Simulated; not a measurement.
# Electron bands of PtSe₂

Two layers of PtSe₂; a = 3.710 Å in the plane. The plot shows bands computed with PBE (a plane-wave cutoff of 420 eV and 6 × 6 × 1 k-points). Dots are the computed points. Zero is the top of the valence band.

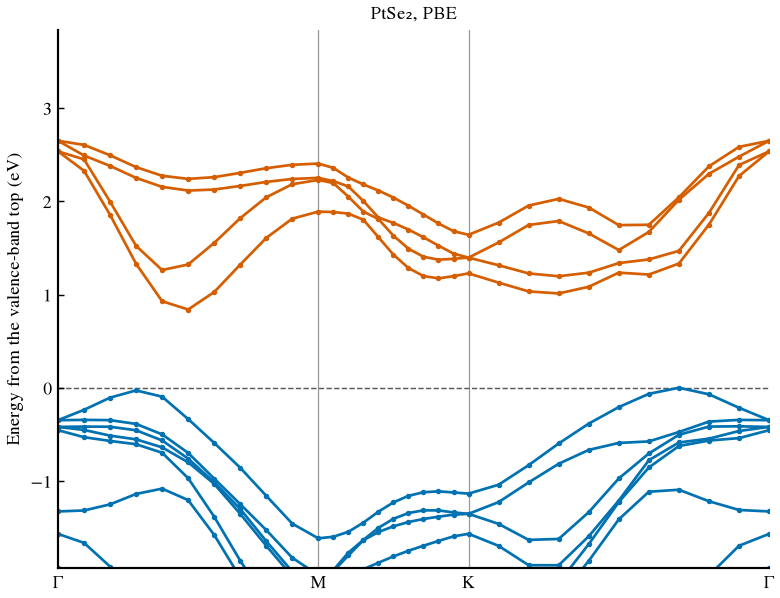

## Exercises

1. Where on the path does the valence band peak?
2. Where is the bottom of the conduction band?
3. Is the gap on this path direct, and how large is it?

## Answers

1. Between Γ and K (about 30 % of the way from Γ).
2. Between Γ and M (about 50 % of the way from Γ).
3. Indirect, 0.84 eV; the smallest vertical gap is 1.02 eV.

Spin–orbit coupling is left out.

The run (SCF and bands, PBE, PtSe2, 6 atoms, k-mesh 6×6×1, cutoff 420 eV) took 4.1 s on 8 threads of Arm Neoverse V2, shared host.
